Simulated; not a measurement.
# Photoemission of amorphous SiO, part 3 of 6

How wide do site differences make the core lines of amorphous SiO?

DFT, PBE, plane-wave PAW, default files, scalar-relativistic.

So far. Step 3 (Dynamics at 1870 K): Beyond half the shortest lattice vector, 4.2 Å, g(r) counts periodic images.

## 4. Dynamics at 300 K

A short run with the thermostat set to 300 K, starting from rest and too brief to equilibrate, lets it settle further; the cutoff and mesh are cut down, since only a plausible structure is wanted.

File input.yaml:

```yaml
crystal:
  lattice:
    - [8.4942445963, 0.0, 0.0]
    - [0.0, 8.4942445963, 0.0]
    - [0.0, 0.0, 8.4942445963]
  atoms:
    - { symbol: Si, position: [0.9548722502, 0.6263602008, 0.9219946038] }
    - { symbol: Si, position: [-0.0143936584, 0.6874227966, 0.3222779084] }
    - { symbol: Si, position: [0.9584990818, 0.079906462, 0.7085151436] }
    - { symbol: Si, position: [0.5922652374, 0.8459495177, 0.4605274661] }
    - { symbol: Si, position: [0.4561227163, 0.5678500318, 1.085779926] }
    - { symbol: Si, position: [0.2410729156, 0.4834083731, 0.7722876176] }
    - { symbol: Si, position: [0.6648652685, 0.5668272775, 0.6496988214] }
    - { symbol: Si, position: [0.7631682694, 0.2724864946, 0.149338518] }
    - { symbol: Si, position: [0.1337143486, 0.1102734625, 1.0693974934] }
    - { symbol: Si, position: [-0.038644107, 0.8225411814, 0.5538496157] }
    - { symbol: Si, position: [0.3518239763, 0.2513852319, 1.2139938628] }
    - { symbol: Si, position: [0.7809316085, 0.5509145451, 0.1068320685] }
    - { symbol: Si, position: [0.3487453813, 0.1204686981, 0.7475615023] }
    - { symbol: Si, position: [0.6173013358, 0.051544508, 0.146928391] }
    - { symbol: Si, position: [0.154711416, 0.8159665019, 1.1165852586] }
    - { symbol: Si, position: [0.7915842024, 0.3182943522, 0.5066158491] }
    - { symbol: Si, position: [0.6615189512, 1.0790713037, 0.8282792654] }
    - { symbol: Si, position: [0.2237967455, 0.7460141331, 0.4887877694] }
    - { symbol: O, position: [0.0992119437, 0.0962665018, 0.8350688664] }
    - { symbol: O, position: [0.2787249661, 0.3149486324, 0.6634952165] }
    - { symbol: O, position: [0.6367102134, -0.0492948668, -0.0266048216] }
    - { symbol: O, position: [0.6251944153, 0.9201556971, 0.300912018] }
    - { symbol: O, position: [0.2917382026, 0.2447976795, 1.0128565256] }
    - { symbol: O, position: [0.393312289, 0.5361386815, 0.8968397013] }
    - { symbol: O, position: [0.6318567892, 0.9186127011, 0.6258784132] }
    - { symbol: O, position: [0.8669863598, 0.6803120465, 0.7157421898] }
    - { symbol: O, position: [0.9330375742, 0.1479756581, 0.0996683635] }
    - { symbol: O, position: [0.3890855901, -0.1579705851, 0.4372230084] }
    - { symbol: O, position: [0.9498972251, 0.2089420705, 0.5747245696] }
    - { symbol: O, position: [0.0587434448, 0.4678033154, 0.868191805] }
    - { symbol: O, position: [0.3145174279, 0.7034311477, 0.1574595291] }
    - { symbol: O, position: [0.672542303, 0.6755613511, 0.4900825175] }
    - { symbol: O, position: [0.2802661149, 0.5939590962, 0.6132316293] }
    - { symbol: O, position: [0.0906745047, 0.7822814831, 0.9393603368] }
    - { symbol: O, position: [-0.2220901064, 0.2148464061, 0.3489392845] }
    - { symbol: O, position: [0.4538978999, 0.4031886258, 0.1809317692] }
kpoints:
  mp_grid: { grid: [1, 1, 1] }
scf:
  occupations: { method: fermi_dirac, width: 0.1 }
  n_extra_bands: 24
hamiltonian:
  xc: pbe
  pseudopotentials: { kind: paw }
output:
  forces: true
basis:
  ecutwfc: 320
md:
  timestep: 1.5
  n_steps: 80
  ensemble: nvt_langevin
  temperature: 300
  seed: 1
```

Run with:

```console
$ dft run input.yaml --threads 8 --pin off --max-ram 40960MiB --backend cuda --events-out ev --progress --plain --runs-dir out
```

Numbers of over 12 decimals in the logs are rounded to 6 here.

The log of the run:

```text
[...]
Crystal: 36 atoms, lattice volume = 612.878 Å³
Basis set: ecut = 320 eV, 8025 PW (Γ), exchange–correlation on 100×100×100 points (8 copies of the dense FFT grid, shifted against one another)
Bands: 114, of which v1, the nominal top of the filled ones, is band 90 counted from 1 (89 counted from 0)
Symmetry: 1 space group operations
k-points: 1
[...]
SCF iter   1: F=—  HF=-21658.138795 eV  |F-HF|=—  |Δ(HF+E_count)|=         —  Δρ=1.14e-2  dr2=8.28e-1  ethr=1.77e-3  ⟨swp⟩=8.0  Hψ=545  notcnv=0  defer=2
[...]
SCF iter   2: F=—  HF=-21658.018697 eV  |F-HF|=—  |Δ(HF+E_count)|=   1.20e-1  Δρ=5.17e-3  dr2=1.68e-1  ethr=4.60e-4  ⟨swp⟩=3.0  Hψ=222  notcnv=0  defer=7
[...]
SCF 1 converged in 11 iterations: F = -21658.007772 eV  dr2 = 9.39e-9
[...]
md step     0: t =     0.00 fs  T =     0.0 K  F+E_penalty+E_count = -21658.00777176 eV  E_kin = 0.000000 eV  (11 SCF iters)
[...]
eigensolver tolerance schedule calibrated: the retry pair's looser diagonalisation under-reported the residual by θ = 0.50 (0.13/decade); ethr = c·dr2/N_el runs at the constant in force after the calibration composes with the one it found (an armed cap, an earlier calibration), c = 6.3e-2
[...]
SCF 2 converged in 7 iterations: F = -21658.182025 eV  dr2 = 9.61e-9
md step     1: t =     1.50 fs  T =    48.7 K  F+E_penalty+E_count = -21658.18202463 eV  E_kin = 0.226648 eV  (7 SCF iters)
[...]
SCF 3 converged in 8 iterations: F = -21658.657216 eV  dr2 = 8.83e-9
md step     2: t =     3.00 fs  T =   162.2 K  F+E_penalty+E_count = -21658.65721593 eV  E_kin = 0.754955 eV  (8 SCF iters)
[... from here on, the SCF cycles and remarks between the steps are left out ...]
md step     7: t =    10.50 fs  T =   846.2 K  F+E_penalty+E_count = -21662.01431279 eV  E_kin = 3.937885 eV  (7 SCF iters)
md step    12: t =    18.00 fs  T =  1041.6 K  F+E_penalty+E_count = -21663.17640707 eV  E_kin = 4.847132 eV  (6 SCF iters)
md step    17: t =    25.50 fs  T =   923.9 K  F+E_penalty+E_count = -21663.24027508 eV  E_kin = 4.299082 eV  (6 SCF iters)
md step    22: t =    33.00 fs  T =   869.0 K  F+E_penalty+E_count = -21663.39225252 eV  E_kin = 4.043555 eV  (7 SCF iters)
md step    27: t =    40.50 fs  T =   901.7 K  F+E_penalty+E_count = -21663.88743604 eV  E_kin = 4.195913 eV  (7 SCF iters)
md step    32: t =    48.00 fs  T =   946.3 K  F+E_penalty+E_count = -21664.51313619 eV  E_kin = 4.403629 eV  (6 SCF iters)
md step    37: t =    55.50 fs  T =   734.4 K  F+E_penalty+E_count = -21664.15754270 eV  E_kin = 3.417196 eV  (6 SCF iters)
md step    38: t =    57.00 fs  T =   730.2 K  F+E_penalty+E_count = -21664.08953458 eV  E_kin = 3.397997 eV  (7 SCF iters)
md step    39: t =    58.50 fs  T =   726.2 K  F+E_penalty+E_count = -21664.05514719 eV  E_kin = 3.379469 eV  (7 SCF iters)
md step    40: t =    60.00 fs  T =   721.5 K  F+E_penalty+E_count = -21664.04589136 eV  E_kin = 3.357374 eV  (9 SCF iters)
md step    41: t =    61.50 fs  T =   693.8 K  F+E_penalty+E_count = -21664.04249334 eV  E_kin = 3.228498 eV  (6 SCF iters)
md step    42: t =    63.00 fs  T =   704.1 K  F+E_penalty+E_count = -21664.03619114 eV  E_kin = 3.276405 eV  (7 SCF iters)
md step    43: t =    64.50 fs  T =   692.8 K  F+E_penalty+E_count = -21664.01701067 eV  E_kin = 3.224015 eV  (7 SCF iters)
md step    44: t =    66.00 fs  T =   667.1 K  F+E_penalty+E_count = -21663.98903007 eV  E_kin = 3.104393 eV  (7 SCF iters)
md step    45: t =    67.50 fs  T =   676.4 K  F+E_penalty+E_count = -21663.96302237 eV  E_kin = 3.147692 eV  (7 SCF iters)
md step    46: t =    69.00 fs  T =   645.1 K  F+E_penalty+E_count = -21663.92300529 eV  E_kin = 3.001990 eV  (7 SCF iters)
md step    47: t =    70.50 fs  T =   636.0 K  F+E_penalty+E_count = -21663.87226304 eV  E_kin = 2.959670 eV  (7 SCF iters)
md step    48: t =    72.00 fs  T =   618.7 K  F+E_penalty+E_count = -21663.83501177 eV  E_kin = 2.878973 eV  (7 SCF iters)
md step    49: t =    73.50 fs  T =   613.8 K  F+E_penalty+E_count = -21663.82562914 eV  E_kin = 2.856273 eV  (7 SCF iters)
md step    50: t =    75.00 fs  T =   587.8 K  F+E_penalty+E_count = -21663.85149334 eV  E_kin = 2.735425 eV  (9 SCF iters)
md step    51: t =    76.50 fs  T =   575.6 K  F+E_penalty+E_count = -21663.91014451 eV  E_kin = 2.678345 eV  (7 SCF iters)
md step    52: t =    78.00 fs  T =   562.8 K  F+E_penalty+E_count = -21663.97745123 eV  E_kin = 2.618694 eV  (6 SCF iters)
md step    53: t =    79.50 fs  T =   552.7 K  F+E_penalty+E_count = -21664.02294931 eV  E_kin = 2.571714 eV  (7 SCF iters)
md step    54: t =    81.00 fs  T =   545.3 K  F+E_penalty+E_count = -21664.01625336 eV  E_kin = 2.537371 eV  (6 SCF iters)
md step    55: t =    82.50 fs  T =   540.1 K  F+E_penalty+E_count = -21663.94371909 eV  E_kin = 2.513424 eV  (7 SCF iters)
md step    56: t =    84.00 fs  T =   487.9 K  F+E_penalty+E_count = -21663.81146648 eV  E_kin = 2.270162 eV  (6 SCF iters)
[...]
SCF iter   1: F=—  HF=-21663.650427 eV  |F-HF|=—  |Δ(HF+E_count)|=         —  Δρ=2.45e-4  dr2=3.25e-4  ethr=1.08e-6  ⟨swp⟩=4.0  Hψ=327  notcnv=0  defer=7
[...]
SCF iter   2: F=—  HF=-21663.650406 eV  |F-HF|=—  |Δ(HF+E_count)|=   2.17e-5  Δρ=1.38e-4  dr2=1.70e-4  ethr=1.81e-7  ⟨swp⟩=2.0  Hψ=222  notcnv=0  defer=7
[...]
SCF iter   7: F=-21663.650504 eV  HF=-21663.650504 eV  |F-HF|=6.17e-9  |Δ(HF+E_count)|=   1.42e-8  Δρ=1.12e-6  dr2=7.69e-9  ethr=2.00e-11  ⟨swp⟩=4.0  Hψ=379  notcnv=0
SCF 58 converged in 7 iterations: F = -21663.650504 eV  dr2 = 7.69e-9
md step    57: t =    85.50 fs  T =   427.3 K  F+E_penalty+E_count = -21663.65050394 eV  E_kin = 1.988407 eV  (7 SCF iters)
[...]
```

The job ended after 16 s (1 × NVIDIA GB200 with 8 threads of Arm Neoverse V2, shared host; peak memory 1 GiB).

The trajectory, sampled:

| time (fs) | T (K) | potential (meV/atom) |
| --- | --- | --- |
| 0.0 | 0 | 0.0 |
| 9.0 | 768 | -96.4 |
| 15.0 | 1033 | -136.9 |
| 24.0 | 970 | -145.5 |
| 33.0 | 869 | -149.6 |
| 39.0 | 915 | -159.9 |
| 48.0 | 946 | -180.7 |
| 57.0 | 730 | -168.9 |
| 63.0 | 704 | -167.5 |
| 72.0 | 619 | -161.9 |
| 81.0 | 545 | -166.9 |
| 87.0 | 374 | -152.7 |
| 96.0 | 563 | -182.4 |
| 105.0 | 687 | -207.9 |
| 111.0 | 632 | -206.6 |
| 120.0 | 482 | -188.1 |

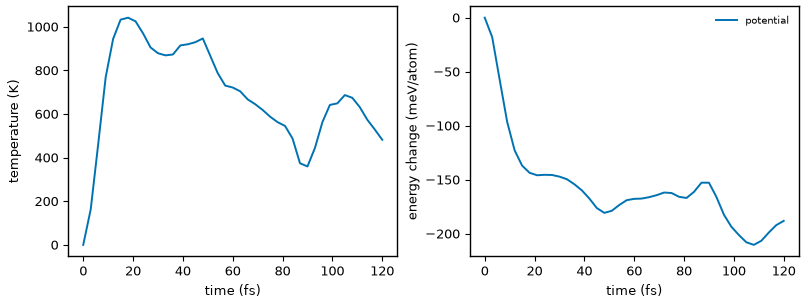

Temperature and energies against time.

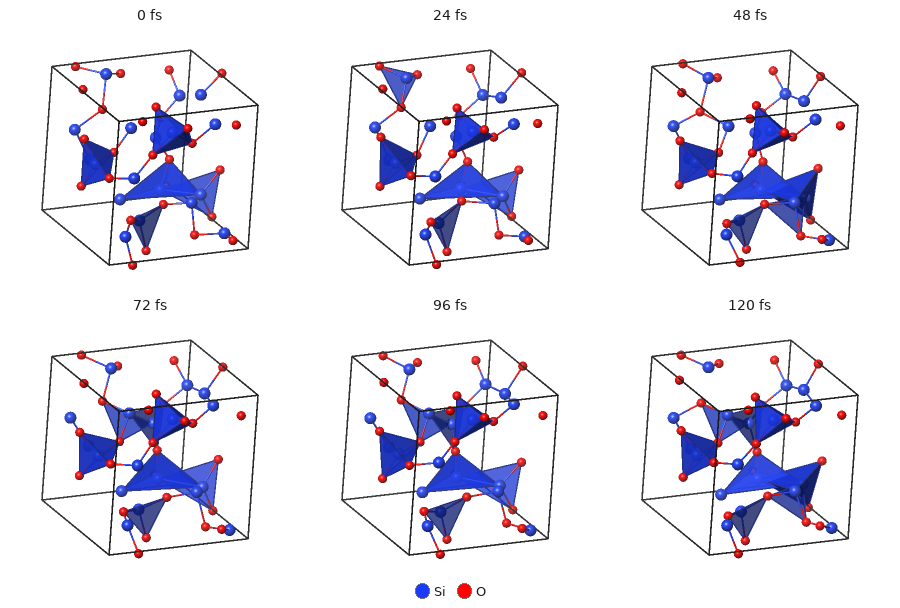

6 frames of the run. Bonds to atoms that aren't drawn are left out.

Mean square displacement at the end: Si 0.10 Å², O 0.20 Å².

Positions (Å) and forces (eV/Å) at 120.0 fs:

```xyz
36
Lattice="8.494 0.000 0.000 0.000 8.494 0.000 0.000 0.000 8.494" Properties=species:S:1:pos:R:3:forces:R:3 pbc="T T T"
Si    8.078    5.180    7.639    0.542    0.001   -1.540
Si    0.022    5.697    2.714   -0.442    0.224    0.735
Si    7.674    0.503    6.189    1.957    0.334   -1.047
Si    4.781    7.214    3.943   -0.692   -0.789    3.529
Si    3.651    4.831    9.261    0.594   -0.942   -1.706
Si    2.258    3.948    6.602   -1.446    0.804    0.874
Si    5.852    4.932    5.638    0.658   -0.269    0.221
Si    6.806    2.308    1.204    0.991   -0.418    0.519
Si    0.991    0.542    8.817   -2.283    3.726   -0.391
Si   -0.241    7.021    4.783   -1.046    0.390    0.290
Si    3.091    1.880   10.343   -1.207   -1.591    0.535
Si    6.407    4.712    0.689   -0.465   -0.499    0.917
Si    3.006    0.998    6.830    0.212   -0.587    0.092
Si    5.019    0.440    1.380    1.326    1.437   -0.651
Si    1.196    6.889    9.606   -0.145   -1.601   -0.020
Si    7.037    2.981    4.467    0.330   -1.151   -2.103
Si    5.418    9.071    6.800   -1.142    0.347   -1.257
Si    1.801    6.184    4.412    0.766   -1.821    0.247
O     0.553    0.634    7.173   -0.246   -0.693    0.712
O     2.542    2.422    6.203    0.127    0.329   -0.520
O     5.221   -0.108   -0.164   -0.204   -1.573    0.413
O     5.242    7.725    2.509    0.227    0.678   -1.225
O     2.441    1.386    8.697    0.726   -0.009   -0.349
O     3.385    4.580    7.601   -0.156   -0.574    1.210
O     5.223    8.060    5.305    0.138    0.492   -0.205
O     7.472    5.784    5.820    0.254   -0.559    1.615
O     8.438    1.812    0.985    0.270   -1.673   -0.251
O     3.168   -1.536    4.078   -0.020    1.278   -0.938
O     8.004    1.749    5.023   -0.950    0.120    0.715
O     0.681    3.978    7.305    0.661    0.343   -0.782
O     2.682    6.108    1.017    0.398    0.942    0.883
O     5.313    5.696    4.278    0.532   -0.259   -0.626
O     2.359    4.844    5.269   -0.651    0.684   -0.700
O     0.533    6.424    8.131   -0.592    0.230   -0.534
O    -1.794    2.527    2.860    0.022    0.530    2.091
O     3.181    3.491    1.699    0.959    2.121   -0.752
```

The pair distribution g(r) has structure finer than the step of the table below, so its rows give means over 0.5 Å, whole bins alone (the curve runs from 0.0372 to 5.91 Å). Peaks (Å: height): Si–Si 2.49: 2.69, 3.08: 2.77, 4.05: 1.42, 4.20: 1.46, 4.42: 1.71, 4.87: 1.67, 5.31: 1.60; Si–O 1.67: 11.8, 3.68: 1.76; O–O 2.64: 4.29, 3.16: 1.01, 3.46: 1.06, 4.42: 1.19, 4.87: 1.54.

From the last frames. The pair distribution g(r) by r; means over each step:

| r (Å) | Si–Si | Si–O | O–O |
| --- | --- | --- | --- |
| 1.0 | 0 | 0 | 0 |
| 1.5 | 0 | 3.20 | 0 |
| 2.0 | 0.0679 | 0.807 | 0 |
| 2.5 | 1.32 | 0.0720 | 1.84 |
| 3.0 | 1.08 | 0.477 | 1.21 |
| 3.5 | 0.682 | 1.42 | 0.632 |
| 4.0 | 0.965 | 1.28 | 0.897 |
| 4.5 | 1.19 | 0.822 | 0.848 |
| 5.0 | 1.14 | 0.936 | 1.08 |
| 5.5 | 1.03 | 1.24 | 0.920 |

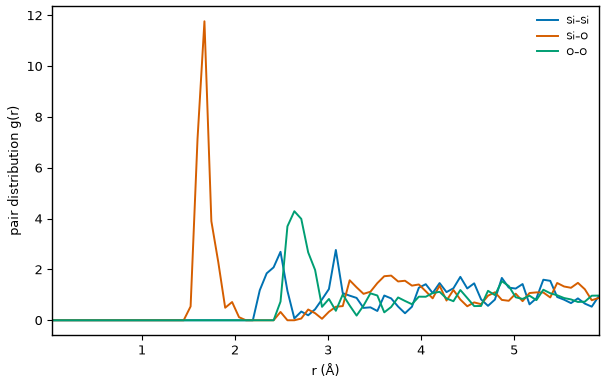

Pair distribution g(r) against r.

Beyond half the shortest lattice vector, 4.2 Å, g(r) counts periodic images.

Numbers from this step:

```yaml
free_energy: -21664.7797 eV
energy_at_zero_smearing: -21664.7302 eV
smearing_term_ts: 0.09892 eV
fermi_energy: 4.754 eV
gap_by_band_count: 0.5700 eV
```

[end of part 3 of 6]

[Logs are printed without paths, hosts, clocks, repeated set-up lines and the standing remarks that a program may print on its own settings, such as how far it seeks lower states.]

[Hosts, paths, dates, database ids (printed as entryN), source tags and the programs' standing remarks are cut or masked in the printed files.]

[Maps of the electrostatic potential energy from the program leave out the sawtooth potential of an applied field or a dipole correction, so their vacuum need not be flat; work functions include it.]
